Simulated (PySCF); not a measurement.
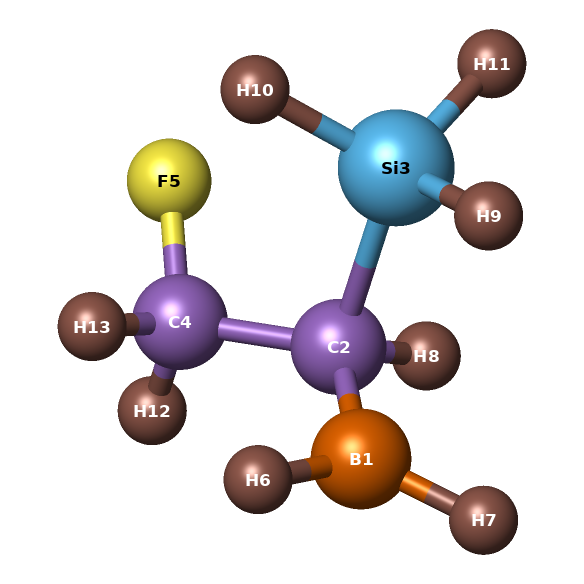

Every bond is drawn as one stick. Computed geometry: PBE0-D3(BJ)/def2-SVP optimisation. No frequency run is at hand to confirm it as a minimum. Method: PBE0/IGLO-III (PySCF 2.14.0).

List the Mayer bond orders of B1–C2, B1–H6, B1–H7, C2–Si3, C2–C4, C2–H8, Si3–H9, Si3–H10, Si3–H11, C4–F5, C4–H12, C4–H13.

```json
{"bond": "B1–C2", "Mayer order": "1.00", "length (Å)": "1.536"}
{"bond": "B1–H6", "Mayer order": "0.99", "length (Å)": "1.213"}
{"bond": "B1–H7", "Mayer order": "0.99", "length (Å)": "1.208"}
{"bond": "C2–Si3", "Mayer order": "0.81", "length (Å)": "1.936"}
{"bond": "C2–C4", "Mayer order": "1.02", "length (Å)": "1.509"}
{"bond": "C2–H8", "Mayer order": "0.95", "length (Å)": "1.102"}
{"bond": "Si3–H9", "Mayer order": "0.91", "length (Å)": "1.498"}
{"bond": "Si3–H10", "Mayer order": "0.93", "length (Å)": "1.488"}
{"bond": "Si3–H11", "Mayer order": "0.92", "length (Å)": "1.489"}
{"bond": "C4–F5", "Mayer order": "0.96", "length (Å)": "1.382"}
{"bond": "C4–H12", "Mayer order": "0.97", "length (Å)": "1.103"}
{"bond": "C4–H13", "Mayer order": "0.96", "length (Å)": "1.103"}
```

Time and hardware: the PBE0/IGLO-III NMR shielding run behind this (13 atoms in its input) needed 33 s of wall time on one thread of Arm Neoverse V1, with a peak memory of 1 GiB. The host was shared with other jobs.
